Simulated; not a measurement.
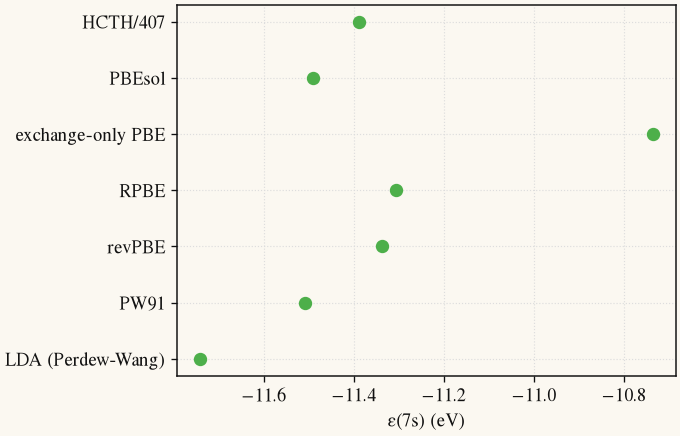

The lawrencium ion Lr⁺ in the configuration [Rn] 5f14 7s2. All runs are scalar-relativistic, spin-polarised and spherical, computed with the in-house radial solver. The plot shows the eigenvalue (eV) of the 7s orbital by 7 methods.

Rank the methods.

Answer. The deepest is LDA (Perdew-Wang) (−11.74) and the shallowest exchange-only PBE (−10.74), a spread of 1.01 eV. In order (eV): LDA (Perdew-Wang) (−11.74), PW91 (−11.51), PBEsol (−11.49), HCTH/407 (−11.39), revPBE (−11.34), RPBE (−11.31), exchange-only PBE (−10.74).

Time and hardware: 7 timed runs behind this took 0.34 to 0.36 s of wall time each (median 0.36 s), on one thread (processor not recorded).
